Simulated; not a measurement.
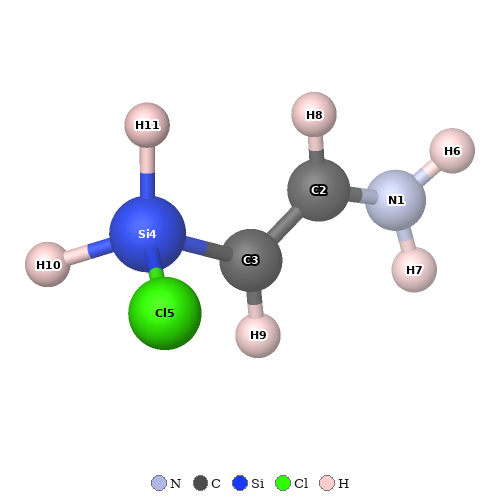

The system is C2H6ClNSi, SMILES NC=C[SiH2]Cl; the picture shows the reference structure. 
- Coordinates scanned: (1) dihedral N1–C2–C3–Si4; (2) dihedral H6–N1–C2–C3.
- Nothing is relaxed (all other coordinates rigid).
- The grid has 18 × 18 points.
- Points are written as (first, second).
- All energies are given in kJ/mol relative to the relaxed molecule at the same level.
- Energies and slopes of some neighbouring points disagree (a jump in structure or state, or too coarse a mesh). The dihedral twists a double bond; near 90° a spin-restricted reference is unreliable.
- Computed with an electronic-structure code, RHF/def2-SVP.

Its coordinates:

```xyz
11

N    -1.0947    0.9555    1.7063
C    -0.6412    0.1292    0.7232
C     0.2859    0.4096   -0.2058
Si    0.7485   -0.7875   -1.5215
Cl    2.7103   -1.4822   -1.2900
H    -1.5666    0.5511    2.4863
H    -0.5789    1.7876    1.9045
H    -1.1403   -0.8353    0.7156
H     0.7722    1.3818   -0.1676
H     0.7091   -0.1991   -2.8745
H    -0.1389   -1.9678   -1.4558
```

Range: dihedral N1–C2–C3–Si4 from −180 to 160°; dihedral H6–N1–C2–C3 from −180 to 160°.

Q: What will the energy surface look like?

A: The lowest grid point is at (−180°, −160°), 0.41 kJ/mol from the relaxed molecule at the same level. Some other grid points that lie below all their computed neighbours, which need not make them true minima: (−180°, 20°) (1.8 kJ/mol higher); (0°, −160°) (15 kJ/mol higher); (0°, 20°) (15 kJ/mol higher). The highest grid point, (100°, 100°), lies 404 kJ/mol above the lowest.

```csv
"dihedral H6–N1–C2–C3 ↓, dihedral N1–C2–C3–Si4 →",−180,−140,−100,−60,−20,20,60,100,140
160,21,97,281,183,47,51,188,287,100
120,57,142,375,249,82,81,248,388,148
80,51,126,347,256,84,67,217,377,148
40,14,81,257,182,47,33,157,269,95
0,3,78,246,151,31,34,161,241,74
−40,39,123,333,208,63,71,224,329,118
−80,62,142,375,265,94,83,240,399,156
−120,28,92,287,223,68,45,172,318,121
−160,0,62,226,165,36,24,136,244,82
```

The table holds every second grid line.

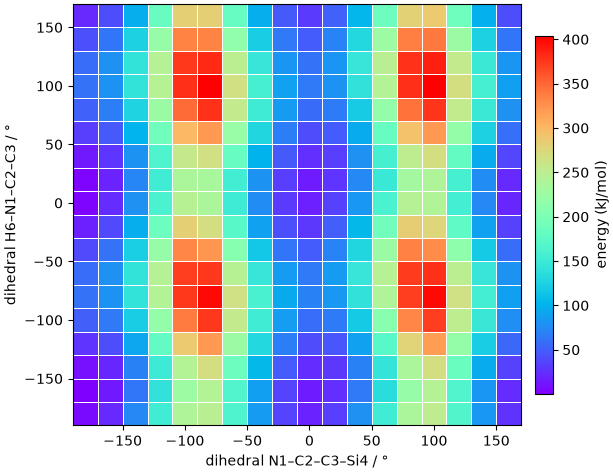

Drawn: one coloured cell a grid point.

Each point was launched as `dft run input.yaml --threads 1 --pin off --max-ram 2560MiB --backend cpu --events-out ev --progress --plain --runs-dir out`. The whole map (324 points run) took 24 min on 1 thread of Arm Neoverse N1 (shared host).
